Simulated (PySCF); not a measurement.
C$_{4}$H$_{8}$O (SMILES C=COCC)

Input file:

```
{"job": {"xc": "PBE0", "basis": "pcSseg-1", "solvent": "chloroform", "kind": "nmr", "pop": true}, "charge": 0, "multiplicity": 1}
C     -1.723935    -1.520744     0.330361
C     -1.324482    -0.783117    -0.712834
O     -0.290664     0.067090    -0.783755
C      0.500713     0.237444     0.368961
C      1.584463     1.239194     0.059361
H     -1.224368    -1.513805     1.300060
H     -2.594639    -2.166572     0.214140
H     -1.852882    -0.817261    -1.670832
H      0.931462    -0.736334     0.670961
H     -0.134911     0.581939     1.206980
H      2.228261     1.392605     0.937589
H      1.148504     2.207843    -0.226092
H      2.211107     0.888033    -0.773669
```

Run with:

```sh
OMP_NUM_THREADS=1 python ens_run.py task.json out
```

Geometry: PBE0-D3(BJ)/def2-SVP.

Level of theory: PBE0/pcSseg-1, SCF density, in a chloroform solvent model, non-relativistic in PySCF.

Question: What will maps of the electron density and electron localisation function show?

Answer: C–C (1.34 Å): the density is about 2.3 e/Å³ at the midpoint; the ELF peaks at about 0.95 between the atoms (a short, multiple covalent bond).
C–O (1.34 Å): ρ is about 2.4 e/Å³ halfway; the ELF peaks at about 0.90 between the atoms; a shared but strongly polarised pair.
C–H (1.09 Å): ρ at the midpoint is about 2 e/Å³; the ELF climbs to about 1 towards the hydrogen, as it does in any bond to H; a covalent bond by its length.
C–O (1.41 Å): ρ at the midpoint is about 2.1 e/Å³, with its minimum of 1.7 e/Å³ about 0.5 Å from C; the ELF peaks at about 0.90 between the atoms; a polar covalent bond.

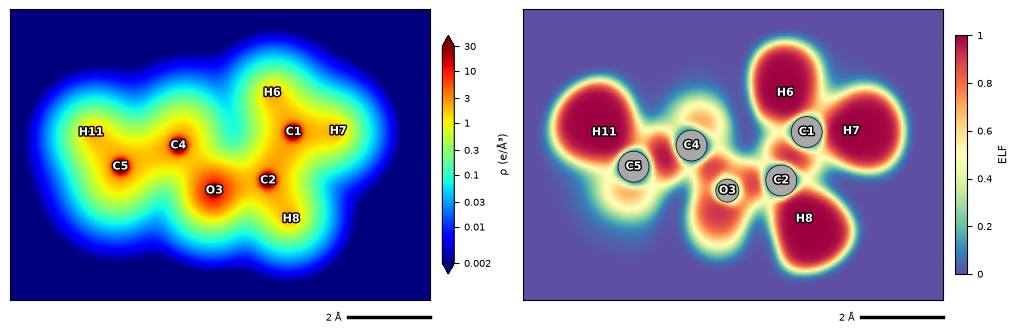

Computed electron density and electron localisation function on the plane of atoms C2, O3 and C4, in this order. Grey discs cover the atomic cores in the ELF map. 

Run time: the PBE0/pcSseg-1 NMR shielding run behind this (13 atoms in its input) took 22 s on one thread of Intel Xeon Platinum 8175M, with a peak memory of 0.7 GiB. The host was shared, so the time is rough.
